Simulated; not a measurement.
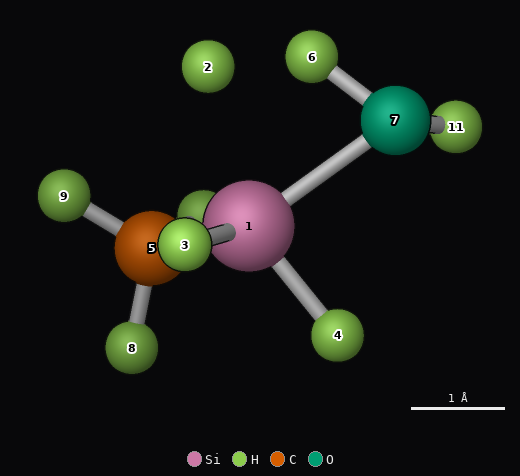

Fig. 1: The starting structure (ball-and-stick view, seen at a tilt; atoms are numbered from 1 in the order of the input).

# Run report: CH8OSi, molecular dynamics (part 1 of 3)

CH8OSi, computed with RKS revPBE/def2-SVP.

It belongs to a series of runs on one base structure; here: dynamics from the highest image of the converged band. Figures and captions count atoms from 1; the log counts them from 0 in places.

What the program printed:
```
Engine: dft, x86_64-unknown-linux-gnu
Functional definition: revPBE
  parameter kappa = 1.245
  parameter beta = 0.06672455060314922
  exchange = pbe_x(kappa = kappa, mu = beta*pi^2/3)
  correlation = pbe_c(beta = beta)
961 factors; their error is unknown
mean field evaluation 1: about -11073.9483 eV, gradient 6.4e1 eV
mean field evaluation 2: about -11054.4295 eV, gradient 1.1e2 eV
mean field evaluation 4: about -11082.7952 eV, gradient 7.8e0 eV
mean field evaluation 8: about -11082.9472 eV, gradient 5.3e-2 eV
mean field evaluation 16: about -11082.8961 eV, gradient 6.2e-5 eV
mean field -11082.89612082 eV, -407.2889201832 hartree, gradient 6.2e-5 eV, S^2 0.000000; 0 other end points of the search recorded, 0 dependent functions left out
the calculation of the forces begins
reference -11082.89616388 eV, -407.2889217657 hartree; 18, 18 occupied and 68, 68 virtual orbitals, 961 factors
md step     0: t =     0.00 fs  T =   100.0 K  F+E_penalty+E_count = -11082.89612082 eV  E_kin = 0.116334 eV  conserved = -11082.77978682 eV  (25 SCF iters)
these checks for a lower state are left out or cut short: starts, cluster_reference, orbital_swaps, neighbouring_geometries, increment
961 factors; their error is unknown
mean field -11082.89284844 eV, -407.2887999254 hartree, gradient 1.1e-5 eV, S^2 0.000000; 0 other end points of the search recorded, 0 dependent functions left out
the calculation of the forces begins
reference -11082.89289153 eV, -407.2888015090 hartree; 18, 18 occupied and 68, 68 virtual orbitals, 961 factors
md step     1: t =     0.50 fs  T =    97.2 K  F+E_penalty+E_count = -11082.89284844 eV  E_kin = 0.113094 eV  conserved = -11082.77975484 eV  (30 SCF iters)
[... from here on the SCF iterations and repeated set-up lines of each step are left out, up to the last step ...]
md step     2: t =     1.00 fs  T =    89.3 K  F+E_penalty+E_count = -11082.88355527 eV  E_kin = 0.103930 eV  conserved = -11082.77962540 eV  (30 SCF iters)
md step     3: t =     1.50 fs  T =    78.1 K  F+E_penalty+E_count = -11082.87033119 eV  E_kin = 0.090899 eV  conserved = -11082.77943189 eV  (30 SCF iters)
md step     4: t =     2.00 fs  T =    66.2 K  F+E_penalty+E_count = -11082.85623725 eV  E_kin = 0.077002 eV  conserved = -11082.77923549 eV  (30 SCF iters)
md step     5: t =     2.50 fs  T =    56.1 K  F+E_penalty+E_count = -11082.84435394 eV  E_kin = 0.065251 eV  conserved = -11082.77910305 eV  (30 SCF iters)
md step     6: t =     3.00 fs  T =    49.6 K  F+E_penalty+E_count = -11082.83675595 eV  E_kin = 0.057680 eV  conserved = -11082.77907639 eV  (30 SCF iters)
md step     7: t =     3.50 fs  T =    47.0 K  F+E_penalty+E_count = -11082.83387396 eV  E_kin = 0.054722 eV  conserved = -11082.77915201 eV  (30 SCF iters)
md step     8: t =     4.00 fs  T =    47.5 K  F+E_penalty+E_count = -11082.83454367 eV  E_kin = 0.055259 eV  conserved = -11082.77928516 eV  (30 SCF iters)
md step     9: t =     4.50 fs  T =    49.2 K  F+E_penalty+E_count = -11082.83668324 eV  E_kin = 0.057268 eV  conserved = -11082.77941483 eV  (30 SCF iters)
md step    10: t =     5.00 fs  T =    50.5 K  F+E_penalty+E_count = -11082.83822937 eV  E_kin = 0.058737 eV  conserved = -11082.77949250 eV  (30 SCF iters)
md step    11: t =     5.50 fs  T =    50.2 K  F+E_penalty+E_count = -11082.83789899 eV  E_kin = 0.058400 eV  conserved = -11082.77949858 eV  (30 SCF iters)
md step    12: t =     6.00 fs  T =    48.2 K  F+E_penalty+E_count = -11082.83551794 eV  E_kin = 0.056076 eV  conserved = -11082.77944205 eV  (30 SCF iters)
md step    13: t =     6.50 fs  T =    45.2 K  F+E_penalty+E_count = -11082.83190516 eV  E_kin = 0.052555 eV  conserved = -11082.77934981 eV  (30 SCF iters)
md step    14: t =     7.00 fs  T =    42.3 K  F+E_penalty+E_count = -11082.82846562 eV  E_kin = 0.049211 eV  conserved = -11082.77925422 eV  (30 SCF iters)
md step    15: t =     7.50 fs  T =    40.8 K  F+E_penalty+E_count = -11082.82668516 eV  E_kin = 0.047502 eV  conserved = -11082.77918335 eV  (30 SCF iters)
md step    16: t =     8.00 fs  T =    41.7 K  F+E_penalty+E_count = -11082.82767963 eV  E_kin = 0.048524 eV  conserved = -11082.77915585 eV  (26 SCF iters)
md step    17: t =     8.50 fs  T =    45.3 K  F+E_penalty+E_count = -11082.83188600 eV  E_kin = 0.052705 eV  conserved = -11082.77918084 eV  (30 SCF iters)
md step    18: t =     9.00 fs  T =    51.3 K  F+E_penalty+E_count = -11082.83892345 eV  E_kin = 0.059668 eV  conserved = -11082.77925498 eV  (30 SCF iters)
md step    19: t =     9.50 fs  T =    58.7 K  F+E_penalty+E_count = -11082.84764068 eV  E_kin = 0.068276 eV  conserved = -11082.77936469 eV  (30 SCF iters)
md step    20: t =    10.00 fs  T =    66.1 K  F+E_penalty+E_count = -11082.85633785 eV  E_kin = 0.076851 eV  conserved = -11082.77948638 eV  (30 SCF iters)
md step    21: t =    10.50 fs  T =    71.8 K  F+E_penalty+E_count = -11082.86315002 eV  E_kin = 0.083561 eV  conserved = -11082.77958869 eV  (30 SCF iters)
md step    22: t =    11.00 fs  T =    74.7 K  F+E_penalty+E_count = -11082.86654828 eV  E_kin = 0.086910 eV  conserved = -11082.77963795 eV  (30 SCF iters)
md step    23: t =    11.50 fs  T =    74.1 K  F+E_penalty+E_count = -11082.86586387 eV  E_kin = 0.086256 eV  conserved = -11082.77960822 eV  (30 SCF iters)
md step    24: t =    12.00 fs  T =    70.6 K  F+E_penalty+E_count = -11082.86167629 eV  E_kin = 0.082182 eV  conserved = -11082.77949404 eV  (30 SCF iters)
md step    25: t =    12.50 fs  T =    65.8 K  F+E_penalty+E_count = -11082.85587004 eV  E_kin = 0.076549 eV  conserved = -11082.77932081 eV  (30 SCF iters)
md step    26: t =    13.00 fs  T =    62.0 K  F+E_penalty+E_count = -11082.85121686 eV  E_kin = 0.072074 eV  conserved = -11082.77914305 eV  (30 SCF iters)
md step    27: t =    13.50 fs  T =    61.5 K  F+E_penalty+E_count = -11082.85052015 eV  E_kin = 0.071494 eV  conserved = -11082.77902649 eV  (30 SCF iters)
md step    28: t =    14.00 fs  T =    65.8 K  F+E_penalty+E_count = -11082.85560578 eV  E_kin = 0.076587 eV  conserved = -11082.77901835 eV  (30 SCF iters)
md step    29: t =    14.50 fs  T =    75.2 K  F+E_penalty+E_count = -11082.86660495 eV  E_kin = 0.087482 eV  conserved = -11082.77912312 eV  (29 SCF iters)
md step    30: t =    15.00 fs  T =    88.2 K  F+E_penalty+E_count = -11082.88188854 eV  E_kin = 0.102589 eV  conserved = -11082.77929972 eV  (30 SCF iters)
md step    31: t =    15.50 fs  T =   102.5 K  F+E_penalty+E_count = -11082.89869329 eV  E_kin = 0.119211 eV  conserved = -11082.77948236 eV  (30 SCF iters)
md step    32: t =    16.00 fs  T =   115.6 K  F+E_penalty+E_count = -11082.91413398 eV  E_kin = 0.134523 eV  conserved = -11082.77961086 eV  (30 SCF iters)
md step    33: t =    16.50 fs  T =   125.9 K  F+E_penalty+E_count = -11082.92615017 eV  E_kin = 0.146500 eV  conserved = -11082.77965019 eV  (30 SCF iters)
md step    34: t =    17.00 fs  T =   132.8 K  F+E_penalty+E_count = -11082.93405889 eV  E_kin = 0.154460 eV  conserved = -11082.77959925 eV  (26 SCF iters)
md step    35: t =    17.50 fs  T =   136.8 K  F+E_penalty+E_count = -11082.93860255 eV  E_kin = 0.159121 eV  conserved = -11082.77948187 eV  (30 SCF iters)
md step    36: t =    18.00 fs  T =   139.5 K  F+E_penalty+E_count = -11082.94159512 eV  E_kin = 0.162260 eV  conserved = -11082.77933485 eV  (30 SCF iters)
md step    37: t =    18.50 fs  T =   142.8 K  F+E_penalty+E_count = -11082.94534543 eV  E_kin = 0.166147 eV  conserved = -11082.77919819 eV  (30 SCF iters)
md step    38: t =    19.00 fs  T =   148.6 K  F+E_penalty+E_count = -11082.95202531 eV  E_kin = 0.172919 eV  conserved = -11082.77910667 eV  (29 SCF iters)
md step    39: t =    19.50 fs  T =   158.2 K  F+E_penalty+E_count = -11082.96311051 eV  E_kin = 0.184025 eV  conserved = -11082.77908576 eV  (29 SCF iters)
md step    40: t =    20.00 fs  T =   171.8 K  F+E_penalty+E_count = -11082.97897577 eV  E_kin = 0.199828 eV  conserved = -11082.77914736 eV  (29 SCF iters)
md step    41: t =    20.50 fs  T =   188.6 K  F+E_penalty+E_count = -11082.99871097 eV  E_kin = 0.219425 eV  conserved = -11082.77928628 eV  (29 SCF iters)
md step    42: t =    21.00 fs  T =   206.9 K  F+E_penalty+E_count = -11083.02021739 eV  E_kin = 0.240741 eV  conserved = -11082.77947670 eV  (29 SCF iters)
md step    43: t =    21.50 fs  T =   224.3 K  F+E_penalty+E_count = -11083.04063191 eV  E_kin = 0.260960 eV  conserved = -11082.77967161 eV  (29 SCF iters)
md step    44: t =    22.00 fs  T =   238.3 K  F+E_penalty+E_count = -11083.05707522 eV  E_kin = 0.277266 eV  conserved = -11082.77980923 eV  (29 SCF iters)
md step    45: t =    22.50 fs  T =   247.4 K  F+E_penalty+E_count = -11083.06760654 eV  E_kin = 0.287775 eV  conserved = -11082.77983124 eV  (29 SCF iters)
md step    46: t =    23.00 fs  T =   251.3 K  F+E_penalty+E_count = -11083.07209840 eV  E_kin = 0.292389 eV  conserved = -11082.77970960 eV  (29 SCF iters)
md step    47: t =    23.50 fs  T =   252.0 K  F+E_penalty+E_count = -11083.07261843 eV  E_kin = 0.293146 eV  conserved = -11082.77947242 eV  (29 SCF iters)
md step    48: t =    24.00 fs  T =   252.5 K  F+E_penalty+E_count = -11083.07295926 eV  E_kin = 0.293754 eV  conserved = -11082.77920501 eV  (29 SCF iters)
md step    49: t =    24.50 fs  T =   256.4 K  F+E_penalty+E_count = -11083.07731924 eV  E_kin = 0.298304 eV  conserved = -11082.77901536 eV  (29 SCF iters)
md step    50: t =    25.00 fs  T =   266.2 K  F+E_penalty+E_count = -11083.08866147 eV  E_kin = 0.309682 eV  conserved = -11082.77897960 eV  (29 SCF iters)
md step    51: t =    25.50 fs  T =   282.4 K  F+E_penalty+E_count = -11083.10757485 eV  E_kin = 0.328474 eV  conserved = -11082.77910054 eV  (29 SCF iters)
md step    52: t =    26.00 fs  T =   303.4 K  F+E_penalty+E_count = -11083.13222923 eV  E_kin = 0.352917 eV  conserved = -11082.77931197 eV  (26 SCF iters)
md step    53: t =    26.50 fs  T =   326.5 K  F+E_penalty+E_count = -11083.15936538 eV  E_kin = 0.379842 eV  conserved = -11082.77952384 eV  (28 SCF iters)
md step    54: t =    27.00 fs  T =   349.0 K  F+E_penalty+E_count = -11083.18569312 eV  E_kin = 0.406030 eV  conserved = -11082.77966307 eV  (28 SCF iters)
md step    55: t =    27.50 fs  T =   369.0 K  F+E_penalty+E_count = -11083.20901923 eV  E_kin = 0.429318 eV  conserved = -11082.77970163 eV  (28 SCF iters)
md step    56: t =    28.00 fs  T =   386.0 K  F+E_penalty+E_count = -11083.22870724 eV  E_kin = 0.449055 eV  conserved = -11082.77965222 eV  (29 SCF iters)
md step    57: t =    28.50 fs  T =   400.5 K  F+E_penalty+E_count = -11083.24549103 eV  E_kin = 0.465937 eV  conserved = -11082.77955406 eV  (28 SCF iters)
md step    58: t =    29.00 fs  T =   413.8 K  F+E_penalty+E_count = -11083.26087769 eV  E_kin = 0.481425 eV  conserved = -11082.77945220 eV  (28 SCF iters)
md step    59: t =    29.50 fs  T =   427.3 K  F+E_penalty+E_count = -11083.27643803 eV  E_kin = 0.497054 eV  conserved = -11082.77938431 eV  (27 SCF iters)
md step    60: t =    30.00 fs  T =   441.7 K  F+E_penalty+E_count = -11083.29320962 eV  E_kin = 0.513839 eV  conserved = -11082.77937059 eV  (27 SCF iters)
md step    61: t =    30.50 fs  T =   457.3 K  F+E_penalty+E_count = -11083.31136738 eV  E_kin = 0.531956 eV  conserved = -11082.77941155 eV  (27 SCF iters)
md step    62: t =    31.00 fs  T =   473.4 K  F+E_penalty+E_count = -11083.33022960 eV  E_kin = 0.550745 eV  conserved = -11082.77948495 eV  (27 SCF iters)
md step    63: t =    31.50 fs  T =   489.2 K  F+E_penalty+E_count = -11083.34860695 eV  E_kin = 0.569052 eV  conserved = -11082.77955459 eV  (27 SCF iters)
md step    64: t =    32.00 fs  T =   503.5 K  F+E_penalty+E_count = -11083.36537131 eV  E_kin = 0.585786 eV  conserved = -11082.77958515 eV  (27 SCF iters)
md step    65: t =    32.50 fs  T =   516.1 K  F+E_penalty+E_count = -11083.38000202 eV  E_kin = 0.600440 eV  conserved = -11082.77956176 eV  (27 SCF iters)
md step    66: t =    33.00 fs  T =   527.2 K  F+E_penalty+E_count = -11083.39281134 eV  E_kin = 0.613310 eV  conserved = -11082.77950172 eV  (27 SCF iters)
md step    67: t =    33.50 fs  T =   537.5 K  F+E_penalty+E_count = -11083.40469501 eV  E_kin = 0.625253 eV  conserved = -11082.77944186 eV  (27 SCF iters)
md step    68: t =    34.00 fs  T =   547.7 K  F+E_penalty+E_count = -11083.41659700 eV  E_kin = 0.637189 eV  conserved = -11082.77940771 eV  (27 SCF iters)
md step    69: t =    34.50 fs  T =   558.5 K  F+E_penalty+E_count = -11083.42913352 eV  E_kin = 0.649741 eV  conserved = -11082.77939213 eV  (27 SCF iters)
md step    70: t =    35.00 fs  T =   570.2 K  F+E_penalty+E_count = -11083.44268004 eV  E_kin = 0.663313 eV  conserved = -11082.77936724 eV  (27 SCF iters)
md step    71: t =    35.50 fs  T =   583.2 K  F+E_penalty+E_count = -11083.45774993 eV  E_kin = 0.678431 eV  conserved = -11082.77931898 eV  (25 SCF iters)
md step    72: t =    36.00 fs  T =   598.2 K  F+E_penalty+E_count = -11083.47518062 eV  E_kin = 0.695914 eV  conserved = -11082.77926641 eV  (27 SCF iters)
md step    73: t =    36.50 fs  T =   616.0 K  F+E_penalty+E_count = -11083.49584424 eV  E_kin = 0.716596 eV  conserved = -11082.77924861 eV  (27 SCF iters)
md step    74: t =    37.00 fs  T =   636.8 K  F+E_penalty+E_count = -11083.52006989 eV  E_kin = 0.740776 eV  conserved = -11082.77929356 eV  (27 SCF iters)
md step    75: t =    37.50 fs  T =   660.0 K  F+E_penalty+E_count = -11083.54721838 eV  E_kin = 0.767819 eV  conserved = -11082.77939951 eV  (27 SCF iters)
md step    76: t =    38.00 fs  T =   684.4 K  F+E_penalty+E_count = -11083.57569140 eV  E_kin = 0.796152 eV  conserved = -11082.77953970 eV  (27 SCF iters)
md step    77: t =    38.50 fs  T =   708.0 K  F+E_penalty+E_count = -11083.60332584 eV  E_kin = 0.823647 eV  conserved = -11082.77967929 eV  (27 SCF iters)
md step    78: t =    39.00 fs  T =   729.1 K  F+E_penalty+E_count = -11083.62793238 eV  E_kin = 0.848145 eV  conserved = -11082.77978771 eV  (27 SCF iters)
md step    79: t =    39.50 fs  T =   746.1 K  F+E_penalty+E_count = -11083.64778117 eV  E_kin = 0.867938 eV  conserved = -11082.77984299 eV  (27 SCF iters)
md step    80: t =    40.00 fs  T =   758.3 K  F+E_penalty+E_count = -11083.66197306 eV  E_kin = 0.882146 eV  conserved = -11082.77982684 eV  (27 SCF iters)
md step    81: t =    40.50 fs  T =   765.9 K  F+E_penalty+E_count = -11083.67073415 eV  E_kin = 0.891006 eV  conserved = -11082.77972783 eV  (27 SCF iters)
md step    82: t =    41.00 fs  T =   770.2 K  F+E_penalty+E_count = -11083.67560552 eV  E_kin = 0.896059 eV  conserved = -11082.77954613 eV  (27 SCF iters)
md step    83: t =    41.50 fs  T =   773.7 K  F+E_penalty+E_count = -11083.67940330 eV  E_kin = 0.900091 eV  conserved = -11082.77931242 eV  (27 SCF iters)
md step    84: t =    42.00 fs  T =   779.3 K  F+E_penalty+E_count = -11083.68572352 eV  E_kin = 0.906632 eV  conserved = -11082.77909200 eV  (27 SCF iters)
md step    85: t =    42.50 fs  T =   789.9 K  F+E_penalty+E_count = -11083.69792446 eV  E_kin = 0.918956 eV  conserved = -11082.77896871 eV  (27 SCF iters)
md step    86: t =    43.00 fs  T =   807.0 K  F+E_penalty+E_count = -11083.71785669 eV  E_kin = 0.938852 eV  conserved = -11082.77900434 eV  (27 SCF iters)
md step    87: t =    43.50 fs  T =   830.2 K  F+E_penalty+E_count = -11083.74494936 eV  E_kin = 0.965751 eV  conserved = -11082.77919860 eV  (27 SCF iters)
md step    88: t =    44.00 fs  T =   856.8 K  F+E_penalty+E_count = -11083.77623162 eV  E_kin = 0.996749 eV  conserved = -11082.77948270 eV  (27 SCF iters)
md step    89: t =    44.50 fs  T =   883.3 K  F+E_penalty+E_count = -11083.80738260 eV  E_kin = 1.027631 eV  conserved = -11082.77975205 eV  (27 SCF iters)
md step    90: t =    45.00 fs  T =   906.4 K  F+E_penalty+E_count = -11083.83432494 eV  E_kin = 1.054411 eV  conserved = -11082.77991436 eV  (25 SCF iters)
md step    91: t =    45.50 fs  T =   923.8 K  F+E_penalty+E_count = -11083.85463401 eV  E_kin = 1.074708 eV  conserved = -11082.77992618 eV  (27 SCF iters)
md step    92: t =    46.00 fs  T =   935.6 K  F+E_penalty+E_count = -11083.86820871 eV  E_kin = 1.088406 eV  conserved = -11082.77980275 eV  (27 SCF iters)
md step    93: t =    46.50 fs  T =   943.3 K  F+E_penalty+E_count = -11083.87702961 eV  E_kin = 1.097422 eV  conserved = -11082.77960760 eV  (27 SCF iters)
md step    94: t =    47.00 fs  T =   949.6 K  F+E_penalty+E_count = -11083.88417366 eV  E_kin = 1.104748 eV  conserved = -11082.77942594 eV  (27 SCF iters)
md step    95: t =    47.50 fs  T =   956.9 K  F+E_penalty+E_count = -11083.89250270 eV  E_kin = 1.113174 eV  conserved = -11082.77932843 eV  (27 SCF iters)
md step    96: t =    48.00 fs  T =   966.4 K  F+E_penalty+E_count = -11083.90355662 eV  E_kin = 1.124210 eV  conserved = -11082.77934629 eV  (27 SCF iters)
md step    97: t =    48.50 fs  T =   977.9 K  F+E_penalty+E_count = -11083.91707185 eV  E_kin = 1.137612 eV  conserved = -11082.77946004 eV  (27 SCF iters)
md step    98: t =    49.00 fs  T =   990.0 K  F+E_penalty+E_count = -11083.93128642 eV  E_kin = 1.151677 eV  conserved = -11082.77960988 eV  (27 SCF iters)
md step    99: t =    49.50 fs  T =  1000.7 K  F+E_penalty+E_count = -11083.94386317 eV  E_kin = 1.164141 eV  conserved = -11082.77972224 eV  (27 SCF iters)
md step   100: t =    50.00 fs  T =  1008.6 K  F+E_penalty+E_count = -11083.95303227 eV  E_kin = 1.173294 eV  conserved = -11082.77973859 eV  (27 SCF iters)
md step   101: t =    50.50 fs  T =  1013.3 K  F+E_penalty+E_count = -11083.95849350 eV  E_kin = 1.178851 eV  conserved = -11082.77964260 eV  (27 SCF iters)
md step   102: t =    51.00 fs  T =  1016.2 K  F+E_penalty+E_count = -11083.96167490 eV  E_kin = 1.182205 eV  conserved = -11082.77946955 eV  (27 SCF iters)
md step   103: t =    51.50 fs  T =  1019.4 K  F+E_penalty+E_count = -11083.96517763 eV  E_kin = 1.185880 eV  conserved = -11082.77929717 eV  (27 SCF iters)
md step   104: t =    52.00 fs  T =  1025.0 K  F+E_penalty+E_count = -11083.97159343 eV  E_kin = 1.192387 eV  conserved = -11082.77920594 eV  (27 SCF iters)
md step   105: t =    52.50 fs  T =  1034.1 K  F+E_penalty+E_count = -11083.98228427 eV  E_kin = 1.203049 eV  conserved = -11082.77923482 eV  (27 SCF iters)
md step   106: t =    53.00 fs  T =  1046.5 K  F+E_penalty+E_count = -11083.99678054 eV  E_kin = 1.217415 eV  conserved = -11082.77936574 eV  (27 SCF iters)
md step   107: t =    53.50 fs  T =  1060.3 K  F+E_penalty+E_count = -11084.01305110 eV  E_kin = 1.233508 eV  conserved = -11082.77954277 eV  (27 SCF iters)
md step   108: t =    54.00 fs  T =  1073.3 K  F+E_penalty+E_count = -11084.02835288 eV  E_kin = 1.248645 eV  conserved = -11082.77970823 eV  (27 SCF iters)
md step   109: t =    54.50 fs  T =  1083.3 K  F+E_penalty+E_count = -11084.04012727 eV  E_kin = 1.260303 eV  conserved = -11082.77982411 eV  (26 SCF iters)
md step   110: t =    55.00 fs  T =  1088.9 K  F+E_penalty+E_count = -11084.04661344 eV  E_kin = 1.266740 eV  conserved = -11082.77987389 eV  (27 SCF iters)
md step   111: t =    55.50 fs  T =  1089.4 K  F+E_penalty+E_count = -11084.04715011 eV  E_kin = 1.267302 eV  conserved = -11082.77984838 eV  (27 SCF iters)
md step   112: t =    56.00 fs  T =  1085.3 K  F+E_penalty+E_count = -11084.04229811 eV  E_kin = 1.262551 eV  conserved = -11082.77974711 eV  (27 SCF iters)
md step   113: t =    56.50 fs  T =  1078.1 K  F+E_penalty+E_count = -11084.03380944 eV  E_kin = 1.254226 eV  conserved = -11082.77958388 eV  (27 SCF iters)
md step   114: t =    57.00 fs  T =  1070.2 K  F+E_penalty+E_count = -11084.02436981 eV  E_kin = 1.244977 eV  conserved = -11082.77939254 eV  (27 SCF iters)
```

Time and hardware: the revPBE/def2-SVP dynamics run behind this (11 atoms in its input) needed 2.8 min (wall time) on 2 threads of Intel Xeon Platinum 8488C (Sapphire Rapids), with a peak memory of 0.13 GiB. The command was `dft run input.yaml --threads 2 --pin off --max-ram 3072MiB --backend cpu --events-out ev --progress --plain --runs-dir out`. The host was shared, and the program was a development build.
